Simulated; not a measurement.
```sh
dft run in.yaml --threads 2 --pin off --events-out ev --progress --plain --max-ram 4352MiB
```

```yaml
crystal:
  periodic: [false, false, false]
  atoms:
    - {symbol: Li, position_ang: [-0.461734, -0.451179, 0.015984]}
    - {symbol: Al, position_ang: [-2.957298, -2.752778, 0.322232]}
    - {symbol: C, position_ang: [1.060697, 0.955975, -0.166077]}
    - {symbol: O, position_ang: [-1.753608, -1.644182, 0.171829]}
    - {symbol: H, position_ang: [1.583757, 0.904926, -1.137082]}
    - {symbol: H, position_ang: [0.701171, 1.996011, -0.075899]}
    - {symbol: H, position_ang: [1.846498, 0.845039, 0.601565]}
basis:
  gaussian: {orbitals: "def2-TZVPPD.json"}
total_charge: -1
correlation: {method: ccsd_t}
```

Work out the structure from the coordinates.

The species is CH3AlLiO(-). Coordination: 1 Li linear; 1 C tetrahedral; 1 O linear.

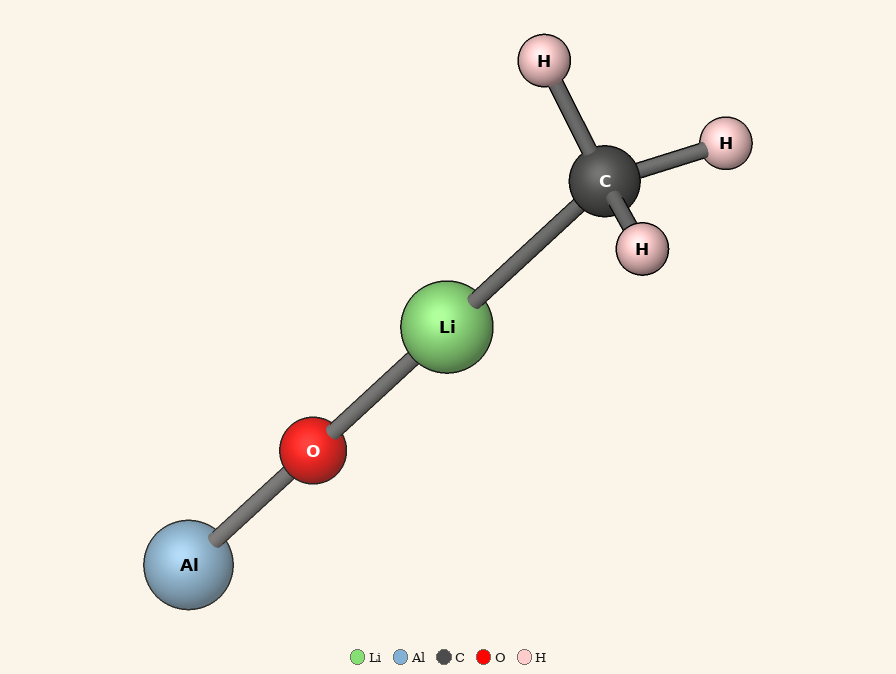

Timing: the CCSD(T)/def2-TZVPPD run behind this (7 atoms in its input) needed 30 s of wall time on 2 threads of Intel Xeon 6975P-C. The host was shared, and the program was a development build.
